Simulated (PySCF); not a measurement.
# MgCl (SMILES [Mg][Cl]) at CASSCF(3,5)/cc-pVTZ

What is the vertical doublet–quartet gap of MgCl at CASSCF(3,5)/cc-pVTZ? The job is set up through a Python script.

The results are computed with PySCF 2.14.0.

2 further runs of the same task are left out: 1 that didn't finish, 1 set aside as unsound or not needed.

### Step 1. The molecule

The species is MgCl (2 atoms), meant as a doublet with charge 0. As SMILES, `[Mg][Cl]`. The shape is that of a PBE0-D4/def2-TZVP optimisation.

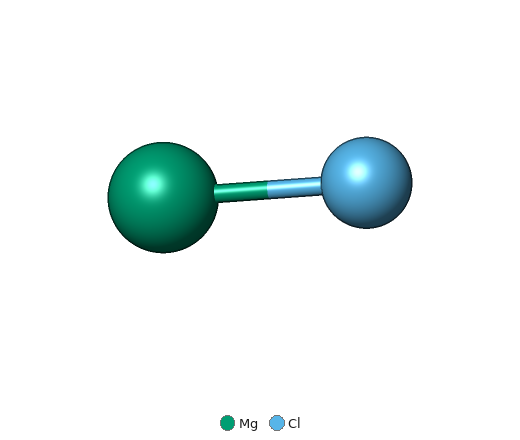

Viewed from a chosen angle; magnesium teal, chlorine blue.

### Step 2. A single-point energy at CASSCF(3,5)/cc-pVTZ

Input file input.py:

```python
import numpy
from pyscf import gto, scf, mp, mcscf

molecule = gto.Mole()
molecule.atom = 'Mg 0.955300 -0.365300 0.475300; Cl -0.925900 0.305200 -0.471200'
molecule.max_memory = 1860
molecule.verbose = 4
molecule.charge = 0
molecule.basis = 'cc-pvtz'
molecule.spin = 1
molecule.build()

mf = molecule.ROHF()
mf.conv_tol = 1e-10
mf.kernel()
if not mf.converged:
    mf = mf.newton().run(mf.mo_coeff, mf.mo_occ)

pt = mp.MP2(scf.addons.convert_to_uhf(mf)).run()
noons, natorbs = mcscf.addons.make_natural_orbitals(pt)
print('natural occupations', numpy.round(noons[:40], 4))
cas = mcscf.CASSCF(mf, 5, 3)
cas.fix_spin_(ss=0.75)
cas.natorb = True
cas.kernel(natorbs)
e_tot = cas.e_tot
print('E(%s) = %.9f' % ('CASSCF', e_tot))
```

Run with:

```console
$ OMP_NUM_THREADS=1 python input.py
```

The program printed:

```text
PySCF version 2.14.0

[INPUT] num. atoms = 2
[INPUT] num. electrons = 29
[INPUT] charge = 0
[INPUT] spin (= nelec alpha-beta = 2S) = 1
[INPUT] symmetry False subgroup None
[INPUT] Mole.unit = angstrom
[INPUT] Symbol           X                Y                Z      unit          X                Y                Z       unit  Magmom
[INPUT]  1 Mg     0.955300000000  -0.365300000000   0.475300000000 AA    1.805255366797  -0.690316953304   0.898186827006 Bohr   0.0
[INPUT]  2 Cl    -0.925900000000   0.305200000000  -0.471200000000 AA   -1.749697418735   0.576744413217  -0.890438949895 Bohr   0.0

nuclear repulsion = 48.8458973540241
number of shells = 18
number of NR pGTOs = 121
number of NR cGTOs = 68
basis = cc-pvtz
ecp = {}

[... 39 lines left out ...]
converged SCF energy = -659.204655384458
[... 37 lines left out ...]
sorting_mo_energy = False
[... 26 lines left out ...]
1-step CASSCF converged in   6 macro ( 78 JK  18 micro) steps
[... 2 lines left out ...]
Natural orbital (expansion on meta-Lowdin AOs) in CAS space
[... 12 lines left out ...]
CASSCF energy = -659.222738308291
[... 1 line left out ...]
E(CASSCF) = -659.222738308
```

It took 4.5 s on 1 thread of Arm Neoverse V2, shared host; peak memory 0.18 GiB.

### Step 3. The quartet, same level

Input file calc.py:

```python
import numpy
from pyscf import gto, scf, mp, mcscf

mol = gto.M(
    atom='''
Mg     1.805255    -0.690317     0.898187
Cl    -1.749697     0.576744    -0.890439
''',
    unit='bohr',
    spin=3,
    basis='cc-pvtz',
    verbose=3,
    charge=0,
    max_memory=1860,
)

mf = mol.ROHF()
mf.conv_tol = 1e-10
mf.kernel()
if not mf.converged:
    mf = mf.newton().run(mf.mo_coeff, mf.mo_occ)

pt = mp.MP2(scf.addons.convert_to_uhf(mf)).run()
noons, natorbs = mcscf.addons.make_natural_orbitals(pt)
print('natural occupations', numpy.round(noons[:40], 4))
cas = mcscf.CASSCF(mf, 5, 3)
cas.fix_spin_(ss=3.75)
cas.natorb = True
cas.kernel(natorbs)
energy = cas.e_tot
print('Final energy', energy)
```

Run with:

```console
$ OMP_NUM_THREADS=1 python calc.py
```

The program printed:

```text
converged SCF energy = -658.992865914732
E(UMP2) = -659.215984133778  E_corr = -0.223118219045728
E(SCS-UMP2) = -659.210277210685  E_corr = -0.217411295953236
natural occupations [2.0000e+00 2.0000e+00 1.9995e+00 1.9993e+00 1.9993e+00 1.9991e+00
 1.9991e+00 1.9987e+00 1.9985e+00 1.9985e+00 1.9785e+00 1.9613e+00
 1.9608e+00 9.9570e-01 9.9570e-01 9.9210e-01 1.6800e-02 1.6300e-02
 1.4000e-02 1.3600e-02 1.1700e-02 8.0000e-03 7.4000e-03 5.3000e-03
 4.7000e-03 2.3000e-03 2.1000e-03 2.1000e-03 1.6000e-03 1.5000e-03
 1.3000e-03 1.3000e-03 1.1000e-03 1.0000e-03 1.0000e-03 1.0000e-03
 9.0000e-04 9.0000e-04 9.0000e-04 7.0000e-04]
CASSCF energy = -658.994583693621
CASCI E = -658.994583693621  E(CI) = -1.67447964731832  S^2 = 3.7500000
Final energy -658.9945836936214
```

Run time: 4.8 s. Hardware: 1 thread of Arm Neoverse V2, shared host; peak memory 0.18 GiB.

### Step 4. Summary of results

Level: CASSCF(3,5)/cc-pVTZ.

```
                                        quantity          value
                           doublet: total energy  -659.22274 Eh
   doublet: dipole moment (Hartree–Fock density)         3.48 D
                           quartet: total energy  -658.99458 Eh
   quartet: dipole moment (Hartree–Fock density)         3.77 D
vertical energy of the quartet above the doublet       6.208 eV
```

**Reading.** At this shape the quartet lies 6.21 eV (143 kcal/mol) above the doublet.
